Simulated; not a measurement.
# Emission and its phonon sideband

A model of a colour centre with displaced harmonic modes; the modes are chosen for illustration and stand for no material. The left panel shows one vibration and how strongly an electronic transition excites it, the right one the spectrum that follows at 150 K. The transition without any vibration lies at 5.639 eV (dashed).

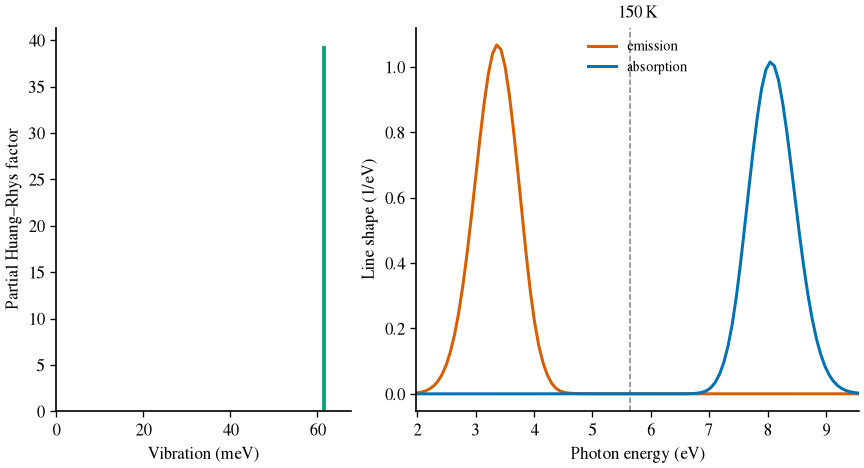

The Huang–Rhys factor is 39.40, the mean number of quanta that the transition leaves behind at low temperature, and the relaxation energy 2.43 eV. At absolute zero the zero-phonon line has a share exp(−39.40) = 7.7 × 10⁻¹⁸ of the line shape, before the factor of the photon energy that emission and absorption add, so the spectrum is all sideband. Emission peaks at 3.362 eV and absorption at 8.042 eV, on either side of the zero-phonon line.

Unless a measurement is named, the values are calculated.

The run (sum-sidebands (post-processing)) took 0.52 s on 1 thread of Arm Neoverse N1, shared host.
